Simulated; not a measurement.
**SrAgPd in the AlB2 type: lattice stability ahead of a resistivity run**

The plan: relax SrAgPd in the AlB2 type, check its phonons, and, if the lattice is stable, compute its Eliashberg function and ρ(T).

Calculated with an electronic-structure code; DFT PBE, scalar-relativistic, plane waves, PAW; PAW set soft_1.

The structure was built from a prototype and need not be the compound's stable phase.

## 1. Starting point

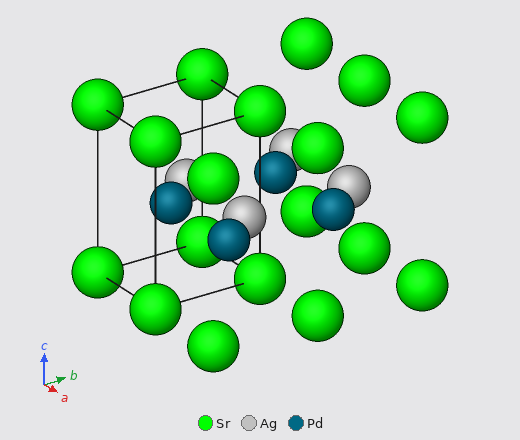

The starting structure, seen slightly off an axis (strontium green, silver light grey, palladium blue). 2×2×1 cells are drawn. Some periodic images of atoms are drawn too.

## 2. Relaxation

Lattice constant and positions set the bands and the force constants, so the cell is relaxed first.

The input, input.yaml:

```yaml
crystal:
  lattice:
    - [4.59131, 0.0, 0.0]
    - [-2.29565, 3.97619, 0.0]
    - [0.0, 0.0, 4.82087]
  atoms:
    - { symbol: Sr, position: [0.0, 0.0, 0.0] }
    - { symbol: Ag, position: [0.33333333, 0.66666667, 0.5] }
    - { symbol: Pd, position: [0.66666667, 0.33333333, 0.5] }
kpoints:
  mp_grid: { grid: [9, 9, 6] }
hamiltonian:
  xc: pbe
  pseudopotentials: { kind: paw, paw: { folder: soft_1 } }
scf:
  occupations: { method: gaussian, width: 0.1 }
output:
  forces: true
  stress: true
  eigenvalues: true
relax:
  adjacent_minimum: "off"
  f_tol: 0.005
  max_steps: 80
  cell: { stress_tol: 0.05 }
```

The run is started by

```console
$ dft run input.yaml --threads 4 --pin off --max-ram 12288MiB --backend cpu --events-out ev --progress --plain --runs-dir out
```

Numbers of over 12 decimals in the logs are rounded to 6 here.

The program printed:

```text
Engine: dft, aarch64-unknown-linux-gnu
Pseudopotentials: kind: paw
Pseudopotential: Sr, paw, valence charge 10, recommended cutoff 420 eV (normal), soft_1/Sr.paw
Pseudopotential: Ag, paw, valence charge 19, recommended cutoff 420 eV (normal), soft_1/Ag.paw
Pseudopotential: Pd, paw, valence charge 18, recommended cutoff 420 eV (normal), soft_1/Pd.paw
Functional definition: PBE
  parameter kappa = 0.804
  parameter beta = 0.066725
  exchange = pbe_x(kappa = kappa, mu = beta*pi^2/3)
  correlation = pbe_c(beta = beta)
Crystal: 3 atoms, lattice volume = 88.009 Å³
Basis set: ecut = 420 eV, 1727 PW (Γ), exchange–correlation on 64×64×72 points (8 copies of the dense FFT grid, shifted against one another)
Bands: 29, of which v1, the nominal top of the filled ones, is band 24 counted from 1 (23 counted from 0)
Symmetry: 12 space group operations
Space group: P-6m2 (ITA 187), of the structure as read, at distance tolerance 4.4e-5 Å
k-points: 48 of 486 (time reversal used)
Non-local potential: Sr, projectors of the file, l = 0: 3, l = 1: 2, l = 2: 2
Non-local potential: Ag, projectors of the file, l = 0: 3, l = 1: 2, l = 2: 2, l = 3: 1
Non-local potential: Pd, projectors of the file, l = 0: 2, l = 1: 2, l = 2: 2, l = 3: 1
PAW form: soft (Blöchl's): semilocal exchange-correlation on the pseudo side does not see the compensation charge
PAW one-centre angular grid: Sr, 110 points (default); XC on 64 Gauss nodes
PAW one-centre angular grid: Ag, 590 points (default); XC on 64 Gauss nodes
PAW one-centre angular grid: Pd, 590 points (default); XC on 64 Gauss nodes
Initial density: superposition of atomic densities (chi_scale 0.1, normalization cell, long waves kept (reshape's long-wave potential 0.00 eV rms))
Initial wavefunctions: pseudopotential atomic-orbital guess
Functional: x = pbe(κ = 0.804, μ = 0.219515), c = pbe(β = 0.066725)
SCF iter   1: F=—  HF=-18122.097808 eV  |F-HF|=—  |Δ(HF+E_count)|=         —  Δρ=3.23e-1  dr2=1.90e2  ethr=3.10e-3  ⟨swp⟩=8.6  Hψ=7490  notcnv=0
preconditioner: auto → Kerker (q_TF=auto, 2.457 Å⁻¹)  [metal: Δε(μ)=0.012 eV  Ē_g=4.174 eV  σ=0.100 eV  W_gap=0.07  n_scr=20 (ndim 8)  ℏωp=19.0 eV  f_vac=0.000  D(μ)=7.69/eV (n_scr^D=84)]
SCF iter   2: F=—  HF=-18111.094854 eV  |F-HF|=—  |Δ(HF+E_count)|=    1.10e1  Δρ=1.24e-1  dr2=2.73e1  ethr=3.10e-3  ⟨swp⟩=3.4  Hψ=3353  notcnv=0  defer=12
SCF iter   3: F=—  HF=-18109.055585 eV  |F-HF|=—  |Δ(HF+E_count)|=    2.04e0  Δρ=3.41e-2  dr2=2.50e0  ethr=3.10e-3  ⟨swp⟩=2.3  Hψ=2289  notcnv=0  defer=38
SCF iter   4: F=—  HF=-18108.793288 eV  |F-HF|=—  |Δ(HF+E_count)|=   2.62e-1  Δρ=1.38e-2  dr2=4.73e-1  ethr=3.10e-3  ⟨swp⟩=1.8  Hψ=1740  notcnv=0  defer=38
SCF iter   5: F=—  HF=-18108.725460 eV  |F-HF|=—  |Δ(HF+E_count)|=   6.78e-2  Δρ=4.20e-3  dr2=5.45e-2  ethr=1.01e-3  ⟨swp⟩=2.1  Hψ=1785  notcnv=0  defer=51
SCF iter   6: F=—  HF=-18108.714529 eV  |F-HF|=—  |Δ(HF+E_count)|=   1.09e-2  Δρ=1.29e-3  dr2=5.01e-3  ethr=1.16e-4  ⟨swp⟩=1.6  Hψ=1762  notcnv=0  defer=50
SCF iter   7: F=—  HF=-18108.713712 eV  |F-HF|=—  |Δ(HF+E_count)|=   8.17e-4  Δρ=5.75e-4  dr2=1.03e-3  ethr=1.07e-5  ⟨swp⟩=1.9  Hψ=1558  notcnv=0  defer=50
SCF iter   8: F=—  HF=-18108.713444 eV  |F-HF|=—  |Δ(HF+E_count)|=   2.68e-4  Δρ=1.75e-4  dr2=4.27e-5  ethr=2.19e-6  ⟨swp⟩=2.1  Hψ=2019  notcnv=0  defer=51
SCF iter   9: F=—  HF=-18108.713446 eV  |F-HF|=—  |Δ(HF+E_count)|=   1.97e-6  Δρ=8.32e-5  dr2=1.63e-5  ethr=9.08e-8  ⟨swp⟩=2.4  Hψ=2150  notcnv=0  defer=52
SCF iter  10: F=—  HF=-18108.713443 eV  |F-HF|=—  |Δ(HF+E_count)|=   3.12e-6  Δρ=2.99e-5  dr2=7.24e-7  ethr=3.47e-8  ⟨swp⟩=2.0  Hψ=2013  notcnv=0  defer=52
SCF iter  11: F=—  HF=-18108.713443 eV  |F-HF|=—  |Δ(HF+E_count)|=   7.04e-8  Δρ=9.93e-6  dr2=1.19e-7  ethr=2.13e-10  ⟨swp⟩=13.1  Hψ=7918  notcnv=0
SCF iter  12: F=-18108.713443 eV  HF=-18108.713443 eV  |F-HF|=7.28e-10  |Δ(HF+E_count)|=   8.46e-9  Δρ=2.05e-6  dr2=7.18e-9  ethr=2.13e-10  ⟨swp⟩=5.0  Hψ=4629  notcnv=0
SCF 1 converged in 12 iterations: F = -18108.713443 eV  dr2 = 7.18e-9
  greatest PAW one-centre occupation: 1.001 electrons in one spin orbital (limit 2), on the Ag atom at site 1 (counted from 0), in its partial waves of l = 0
relax step   1: F+E_penalty+E_count = -18108.71344337 eV  Δ(F+E_penalty+E_count) = +0.000e0 eV  max|allowed force component| = 2.891e-17 eV/Å  Δτ_max = 0.0000 Å  P = -3.052 GPa  Ω = 88.009 Å³  (12 SCF iters, dr2 threshold 1.00e-7 eV, accepted)
Crystal: 3 atoms, lattice volume = 83.131 Å³
Basis set: ecut = 420 eV, 1677 PW (Γ), exchange–correlation on 64×64×72 points (8 copies of the dense FFT grid, shifted against one another)
Initial density: handed on by an earlier stage of this run
Initial wavefunctions: those handed on with the density
iter 1 solved again at ethr=3.79e-4 eV; its pass at ethr=3.10e-3 eV (dr2=1.78e-1 eV) is discarded
SCF iter   1: F=—  HF=-18108.886869 eV  |F-HF|=—  |Δ(HF+E_count)|=         —  Δρ=1.02e-2  dr2=1.78e-1  ethr=3.79e-4  ⟨swp⟩=1.0  Hψ=7117  notcnv=0
preconditioner: auto → Kerker (q_TF=auto, 2.481 Å⁻¹)  [metal: Δε(μ)=0.018 eV  Ē_g=8.985 eV  σ=0.100 eV  W_gap=0.10  n_scr=20 (ndim 8)  ℏωp=21.9 eV  f_vac=0.000  D(μ)=1.52/eV (n_scr^D=8)]
SCF iter   2: F=—  HF=-18108.865647 eV  |F-HF|=—  |Δ(HF+E_count)|=   2.12e-2  Δρ=4.47e-3  dr2=4.43e-2  ethr=3.79e-4  ⟨swp⟩=1.0  Hψ=1393  notcnv=0
SCF iter   3: F=—  HF=-18108.857648 eV  |F-HF|=—  |Δ(HF+E_count)|=   8.00e-3  Δρ=1.29e-3  dr2=4.94e-3  ethr=9.43e-5  ⟨swp⟩=1.5  Hψ=1430  notcnv=0
SCF iter   4: F=—  HF=-18108.856507 eV  |F-HF|=—  |Δ(HF+E_count)|=   1.14e-3  Δρ=4.69e-4  dr2=2.77e-4  ethr=1.05e-5  ⟨swp⟩=2.1  Hψ=1832  notcnv=0
SCF iter   5: F=—  HF=-18108.856460 eV  |F-HF|=—  |Δ(HF+E_count)|=   4.63e-5  Δρ=1.40e-4  dr2=1.96e-5  ethr=5.90e-7  ⟨swp⟩=2.2  Hψ=2060  notcnv=0
SCF iter   6: F=—  HF=-18108.856463 eV  |F-HF|=—  |Δ(HF+E_count)|=   2.23e-6  Δρ=7.43e-5  dr2=3.57e-6  ethr=4.16e-8  ⟨swp⟩=2.0  Hψ=2424  notcnv=0
SCF iter   7: F=—  HF=-18108.856462 eV  |F-HF|=—  |Δ(HF+E_count)|=   7.45e-7  Δρ=1.74e-5  dr2=3.55e-7  ethr=7.60e-9  ⟨swp⟩=2.0  Hψ=2284  notcnv=0
SCF iter   8: F=-18108.856462 eV  HF=-18108.856462 eV  |F-HF|=7.13e-10  |Δ(HF+E_count)|=   4.93e-8  Δρ=4.60e-6  dr2=1.98e-8  ethr=6.38e-10  ⟨swp⟩=7.0  Hψ=5815  notcnv=0
SCF 2 converged in 8 iterations: F = -18108.856462 eV  dr2 = 1.98e-8
relax step   2: F+E_penalty+E_count = -18108.85646188 eV  Δ(F+E_penalty+E_count) = -1.430e-1 eV  max|allowed force component| = 8.654e-17 eV/Å  Δτ_max = 0.0000 Å  P = -1.541 GPa  Ω = 83.131 Å³  energy of the carried Pulay correction = +9.541e-4 eV  (8 SCF iters, dr2 threshold 3.00e-7 eV, accepted)
Crystal: 3 atoms, lattice volume = 79.422 Å³
[...]
SCF iter   2: F=—  HF=-18108.950632 eV  |F-HF|=—  |Δ(HF+E_count)|=   1.22e-2  Δρ=3.64e-3  dr2=2.52e-2  ethr=2.07e-4  ⟨swp⟩=1.0  Hψ=1394  notcnv=0
SCF iter   3: F=—  HF=-18108.945886 eV  |F-HF|=—  |Δ(HF+E_count)|=   4.75e-3  Δρ=1.03e-3  dr2=2.73e-3  ethr=5.35e-5  ⟨swp⟩=1.6  Hψ=1483  notcnv=0
SCF iter   4: F=—  HF=-18108.945297 eV  |F-HF|=—  |Δ(HF+E_count)|=   5.89e-4  Δρ=3.95e-4  dr2=1.82e-4  ethr=5.81e-6  ⟨swp⟩=2.1  Hψ=1850  notcnv=0
SCF iter   5: F=—  HF=-18108.945272 eV  |F-HF|=—  |Δ(HF+E_count)|=   2.53e-5  Δρ=1.56e-4  dr2=2.19e-5  ethr=3.87e-7  ⟨swp⟩=2.3  Hψ=2174  notcnv=0
SCF iter   6: F=—  HF=-18108.945270 eV  |F-HF|=—  |Δ(HF+E_count)|=   2.13e-6  Δρ=5.71e-5  dr2=2.62e-6  ethr=4.67e-8  ⟨swp⟩=2.0  Hψ=2402  notcnv=0
SCF iter   7: F=-18108.945270 eV  HF=-18108.945270 eV  |F-HF|=1.49e-7  |Δ(HF+E_count)|=   1.00e-7  Δρ=1.41e-5  dr2=2.83e-7  ethr=6.38e-10  ⟨swp⟩=5.3  Hψ=7314  notcnv=0
SCF 3 converged in 7 iterations: F = -18108.945270 eV  dr2 = 2.83e-7
relax step   3: F+E_penalty+E_count = -18108.94526953 eV  Δ(F+E_penalty+E_count) = -8.881e-2 eV  max|allowed force component| = 4.780e-17 eV/Å  Δτ_max = 0.0000 Å  P = -0.333 GPa  Ω = 79.422 Å³  energy of the carried Pulay correction = +1.685e-3 eV  (7 SCF iters, dr2 threshold 3.00e-7 eV, accepted)
[...]
relax step   4: F+E_penalty+E_count = -18108.99038882 eV  Δ(F+E_penalty+E_count) = -4.512e-2 eV  max|allowed force component| = 9.445e-17 eV/Å  Δτ_max = 0.0000 Å  P = -0.016 GPa  Ω = 77.070 Å³  energy of the carried Pulay correction = +2.109e-3 eV  (7 SCF iters, dr2 threshold 3.00e-7 eV, accepted)
[...]
relax step   5: F+E_penalty+E_count = -18108.99282907 eV  Δ(F+E_penalty+E_count) = -2.440e-3 eV  max|allowed force component| = 4.549e-17 eV/Å  Δτ_max = 0.0000 Å  P = +0.050 GPa  Ω = 76.295 Å³  energy of the carried Pulay correction = +2.246e-3 eV  (7 SCF iters, dr2 threshold 3.00e-7 eV, accepted)
[...]
relax step   6: F+E_penalty+E_count = -18108.99308766 eV  Δ(F+E_penalty+E_count) = -2.586e-4 eV  max|allowed force component| = 2.544e-17 eV/Å  Δτ_max = 0.0000 Å  P = -0.016 GPa  Ω = 76.541 Å³  energy of the carried Pulay correction = +2.197e-3 eV  (6 SCF iters, dr2 threshold 1.20e-7 eV, accepted)
Basis set: ecut = 420 eV, 1483 PW (Γ), exchange–correlation on 64×64×60 points (8 copies of the dense FFT grid, shifted against one another)
Initial wavefunctions: pseudopotential atomic-orbital guess (no wavefunctions were taken with the density)
iter 1 solved again at ethr=1.80e-5 eV; its pass at ethr=3.10e-3 eV (dr2=8.46e-3 eV) is discarded
SCF iter   1: F=—  HF=-18108.991474 eV  |F-HF|=—  |Δ(HF+E_count)|=         —  Δρ=2.37e-4  dr2=7.08e-6  ethr=1.80e-5  ⟨swp⟩=2.4  Hψ=9192  notcnv=0
eigensolver tolerance schedule: the retry pair's looser diagonalisation over-reported the residual by 1193.19 of it (diagonalisation noise at an unbounded share of the residual, at the tolerance the schedule requests for it); recorded, not acted on — ethr = c·dr2/N_el stays at c = 1.0e-1
preconditioner: auto → Kerker (q_TF=auto, 2.515 Å⁻¹)  [metal: Δε(μ)=0.044 eV  Ē_g=9.315 eV  σ=0.100 eV  W_gap=0.24  n_scr=20 (ndim 8)  ℏωp=22.9 eV  f_vac=0.000  D(μ)=1.16/eV (n_scr^D=8)]
SCF iter   2: F=—  HF=-18108.991578 eV  |F-HF|=—  |Δ(HF+E_count)|=   1.04e-4  Δρ=1.18e-4  dr2=2.22e-6  ethr=1.51e-8  ⟨swp⟩=3.1  Hψ=3269  notcnv=0
SCF iter   3: F=—  HF=-18108.991578 eV  |F-HF|=—  |Δ(HF+E_count)|=   2.83e-7  Δρ=5.14e-5  dr2=3.79e-7  ethr=4.72e-9  ⟨swp⟩=2.0  Hψ=1814  notcnv=0
SCF iter   4: F=—  HF=-18108.991580 eV  |F-HF|=—  |Δ(HF+E_count)|=   1.96e-6  Δρ=1.17e-5  dr2=8.98e-8  ethr=8.05e-10  ⟨swp⟩=2.0  Hψ=2266  notcnv=0
SCF iter   5: F=—  HF=-18108.991580 eV  |F-HF|=—  |Δ(HF+E_count)|=   1.02e-8  Δρ=2.67e-6  dr2=6.67e-9  ethr=1.91e-10  ⟨swp⟩=2.8  Hψ=2387  notcnv=0
SCF iter   6: F=—  HF=-18108.991580 eV  |F-HF|=—  |Δ(HF+E_count)|=  8.44e-10  Δρ=9.14e-7  dr2=1.49e-9  ethr=1.42e-11  ⟨swp⟩=2.0  Hψ=1737  notcnv=0
SCF iter   7: F=—  HF=-18108.991580 eV  |F-HF|=—  |Δ(HF+E_count)|=  2.91e-10  Δρ=3.84e-7  dr2=2.36e-10  ethr=3.16e-12  ⟨swp⟩=2.3  Hψ=1838  notcnv=0
SCF iter   8: F=-18108.991580 eV  HF=-18108.991580 eV  |F-HF|=3.64e-12  |Δ(HF+E_count)|=  5.82e-11  Δρ=7.11e-8  dr2=5.43e-12  ethr=1.00e-12  ⟨swp⟩=5.8  Hψ=7501  notcnv=0
SCF 7 converged in 8 iterations: F = -18108.991580 eV  dr2 = 5.43e-12
relax step   7: F+E_penalty+E_count = -18108.99158003 eV  Δ(F+E_penalty+E_count) = +1.508e-3 eV  max|allowed force component| = 3.855e-17 eV/Å  Δτ_max = 0.0000 Å  P = -0.028 GPa  Ω = 76.541 Å³  stress off target by 3.56e-2 GPa  SCF on the basis re-selected at this cell (its energy is not comparable with the rows above)  (8 SCF iters)
basis re-selected at this cell: Δ(F+E_penalty+E_count) = +1.508e-3 eV, ΔP = -0.012 GPa vs the last step (what re-selecting the basis moved, of the pressure what is left beyond the Pulay correction that the steps carried, after the strain that the cell walked since its last selection, with what the two solves' SCF thresholds leave and, on support functions, any second-order correction that the steps lacked; it is no measure of the basis error at this ecutwfc). The dense FFT grid was sized anew with the basis: this SCF ran on 32×32×30 points, the steps before it on 32×32×36, so part of this shift can come from that change (see relax.cell in the input reference). [rest of the remark cut]
SCF converged after 8 iterations
Free energy (F): -18108.991580 eV
Harris-Foulkes:  -18108.991580 eV  (|F-HF|=3.64e-12)
Internal energy: -18108.985778 eV  (E = F + TS)
E sigma→0 (E₀):  -18108.988679 eV
Entropy (-TS):   -0.005802 eV (-1.934 meV/atom)
Fermi energy:    10.921809 eV
--- Per-component energies (eV) ---
  E_band       = -710.249123
  E_kinetic    = 1152.855596
  E_local      = -6537.057061  (includes V_loc(G=0)·N_el)
  E_nonlocal   = 635.646755
  E_hartree    = 2771.966006
  E_xc         = -472.653103
  E_vxc        = -531.555028  (∫ρ·V_xc dr)
  E_paw        = -10458.801314  (= ΣΔE_a)
  E_vpaw       = -974.072066  (= ΣTr[D̂ρ^β])
  E_aug_tail   = 0.000585  (compensation charges beyond the density's cutoff)
  E_ewald      = -5200.943241
  E_smearing   = -0.005802  (= −TS)
  E_closure    = 0.000000  (closes the sum)
  Σ components = -18108.991580   (vs F -18108.991580, Δ=0.00e0)
--- Forces (eV/Å), atoms counted from 1 ---
  atom   1  Sr    -0.00000000     0.00000000     0.00000000
  atom   2  Ag     0.00000000    -0.00000000    -0.00000000
  atom   3  Pd    -0.00000000     0.00000000     0.00000000
  max |Σ_I F_I| component: 2.31e-17 eV/Å
--- Stress (GPa, compression-positive) ---
       -0.035565      -0.000000       0.000000
       -0.000000      -0.035565      -0.000000
        0.000000       0.000000      -0.012483
  P = ⅓ Tr σ = -0.0279 GPa (-0.279 kbar)
--- Band table (eV; the first three rows and the last of 48) ---
  k-point 0: bands = [... 20 lower, 8.8096, 9.1823, 9.1823, 13.0523, 13.0523, 13.5672, 15.4863, 16.4264, ... 1 higher]
  k-point 1: bands = [... 20 lower, 8.9279, 9.1546, 9.1546, 13.0383, 13.4305, 13.4305, 15.1094, 15.9143, ... 1 higher]
  k-point 2: bands = [... 20 lower, 9.0928, 9.0928, 9.1779, 11.1890, 14.4221, 14.4221, 15.3256, 15.3256, ... 1 higher]
  k-point 47: bands = [... 20 lower, 9.1906, 9.7916, 9.9987, 10.2267, 12.2675, 12.3746, 12.4436, 16.1301, ... 1 higher]
--- Relaxed structure (6 steps of the walk, 6 accepted, 1 SCFs on fresh bases) ---
  F+E_penalty+E_count = -18108.99158003 eV   max|allowed force component| = 3.855e-17 eV/Å   (the final SCF, on the basis selected at the relaxed cell)
  cell:  # Å, volume = 76.5407 Å³
    - [4.671937, -2.9374453034846995e-6, -1.2107166761132036e-17]
    - [-2.335966, 4.046018, 6.0535767881292075e-18]
    - [-1.2712512348908081e-17, 0, 4.049186]
  atoms:
    - { symbol: Sr, position: [0, 0, 0] }
    - { symbol: Ag, position: [0.333333, 0.666667, 0.5] }
    - { symbol: Pd, position: [0.666667, 0.333333, 0.5] }
```

Elapsed: 28 s, on 4 threads of Arm Neoverse V1, shared host; peak memory 0.51 GiB; 1.8 min of CPU time.

Relaxation path:

```
step  energy less that of the first step (eV)  largest force component (eV/Å)  pressure (GPa)  volume (Å³)
   1                                   0.0000                          0.0000           -3.05        88.01
   2                                  -0.1430                          0.0000           -1.54        83.13
   3                                  -0.2318                          0.0000           -0.33        79.42
   4                                  -0.2769                          0.0000           -0.02        77.07
   5                                  -0.2794                          0.0000            0.05        76.30
   6                                  -0.2796                          0.0000           -0.02        76.54
  7*                                  -0.2781                          0.0000           -0.03        76.54
```

Relaxation steps marked * repeat the geometry before them on a plane-wave basis chosen anew for their cell, so energy and pressure can jump there.

Forces are held to the 12 operations that the run works with; a distortion that breaks them can't arise in this run.

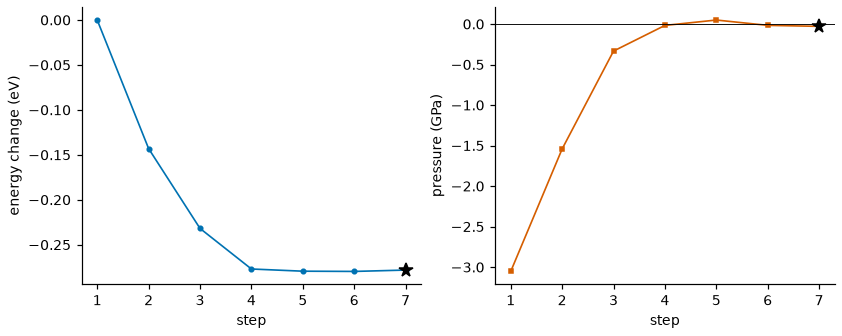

Energy and pressure along the relaxation. Stars mark steps on a basis chosen anew.

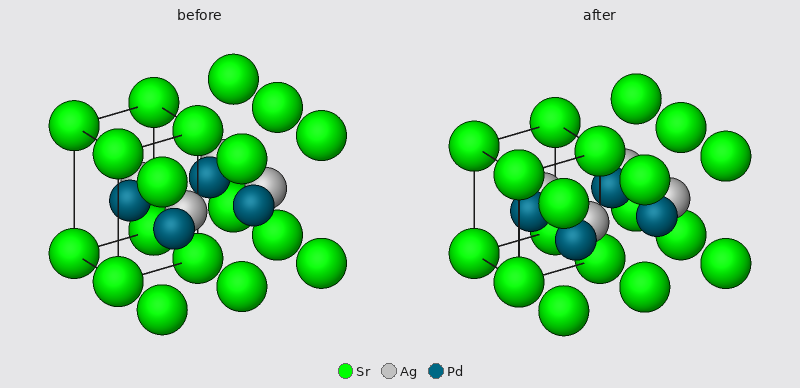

The structure before and after the relaxation, drawn at the same scale.

```
     cell as run  before  after   change
           a (Å)   4.591  4.672   +1.8 %
           b (Å)   4.591  4.672   +1.8 %
           c (Å)   4.821  4.049  -16.0 %
volume (Å³/atom)   29.34  25.51  -13.0 %
```

Final coordinates:

```cif
data_structure
_symmetry_space_group_name_H-M 'P 1'
_symmetry_Int_Tables_number 1
_cell_length_a 4.6719
_cell_length_b 4.6719
_cell_length_c 4.0492
_cell_angle_alpha 90.000
_cell_angle_beta 90.000
_cell_angle_gamma 120.000
_cell_volume 76.54
loop_
_atom_site_label
_atom_site_type_symbol
_atom_site_fract_x
_atom_site_fract_y
_atom_site_fract_z
_atom_site_occupancy
Sr1 Sr 0.00000 0.00000 0.00000 1
Ag2 Ag 0.33333 0.66667 0.50000 1
Pd3 Pd 0.66667 0.33333 0.50000 1
```

This step gave:

```yaml
pressure: -0.02787 GPa
volume_per_atom: 25.51 Å³/atom
metallic_on_mesh: yes
gap_on_the_k_mesh: 0 eV
```

The largest force is now zero by symmetry and the largest stress component 0.036 GPa.

## 3. Relaxation

The relaxation is repeated from the new cell as a check.

input.yaml, the sections that differ from step 2:

```yaml
crystal:
  lattice:
    - [4.6719369008, -2.9374e-06, 0.0]
    - [-2.3359659065, 4.0460175097, 0.0]
    - [0.0, 0.0, 4.0491863837]
  atoms:
    - { symbol: Sr, position: [0.0, 0.0, 0.0] }
    - { symbol: Ag, position: [0.3333333333, 0.6666666667, 0.5] }
    - { symbol: Pd, position: [0.6666666667, 0.3333333333, 0.5] }
kpoints:
  mp_grid: { grid: [9, 9, 8] }
# hamiltonian, scf, output, relax: as in step 2
```

The program printed:

```text
[the first part of the log is left out]
  E_vxc        = -531.510289  (∫ρ·V_xc dr)
  E_paw        = -10458.776135  (= ΣΔE_a)
  E_vpaw       = -974.031856  (= ΣTr[D̂ρ^β])
  E_aug_tail   = 0.000590  (compensation charges beyond the density's cutoff)
  E_ewald      = -5182.569948
  E_smearing   = -0.005224  (= −TS)
  E_closure    = -0.000000  (closes the sum)
  Σ components = -18108.985844   (vs F -18108.985844, Δ=0.00e0)
[...]
--- Stress (GPa, compression-positive) ---
       -0.036276       0.000000       0.000000
        0.000000      -0.036276       0.000000
        0.000000       0.000000      -0.043456
  P = ⅓ Tr σ = -0.0387 GPa (-0.387 kbar)
--- Band table (eV; the first three rows and the last of 60) ---
[...]
--- Relaxed structure (3 steps of the walk, 3 accepted, 1 SCFs on fresh bases) ---
[...]
cell:  # Å, volume = 76.9221 Å³
    - [4.659339, -2.9295006207706634e-6, -6.680978130670397e-19]
    - [-2.329667, 4.035107, 3.3404854275256287e-19]
    - [-5.790430446904766e-19, 0, 4.091398]
  atoms:
    - { symbol: Sr, position: [0, 0, 0] }
    - { symbol: Ag, position: [0.333333, 0.666667, 0.500000] }
    - { symbol: Pd, position: [0.666667, 0.333333, 0.500000] }
```

Wall time 18 s (4 threads); peak memory 0.5 GiB.

The steps of the relaxation:

```
step  energy less that of the first step (eV)  largest force component (eV/Å)  pressure (GPa)  volume (Å³)
   1                                   0.0000                          0.0000            0.00        76.54
   2                                  -0.0006                          0.0000            0.04        76.64
   3                                  -0.0008                          0.0000           -0.04        76.92
   4                                  -0.0008                          0.0000           -0.04        76.92
```

The log counts 1 steps on a newly chosen plane-wave basis, not all of them marked here; energy and pressure can jump at such steps.

```
conventional cell, symmetrised  before  after  change
                         a (Å)   4.672  4.659  -0.3 %
                         b (Å)   4.672  4.659  -0.3 %
                         c (Å)   4.049  4.091  +1.0 %
              volume (Å³/atom)   25.51  25.64  +0.5 %
```

Final coordinates:

```
Sr Ag Pd
1.0
     4.65934    0.00000    0.00000
    -2.32967    4.03511    0.00000
     0.00000    0.00000    4.09140
Sr Ag Pd
1 1 1
Direct
  0.00000 0.00000 0.00000
  0.33333 0.66667 0.50000
  0.66667 0.33333 0.50000
```

This step gave:

* pressure: -0.03867 GPa
* volume per atom: 25.64 Å³/atom

The largest force is now zero by symmetry and the largest stress component 0.043 GPa.

(Continued in part 2 of 3.)

[Logs are printed without paths, hosts, clocks, repeated set-up lines and the standing remarks that a program may print on its own settings, such as how far it seeks lower states.]

[Hosts, paths, dates, database ids (printed as entryN), source tags and the programs' standing remarks are cut or masked in the printed files.]
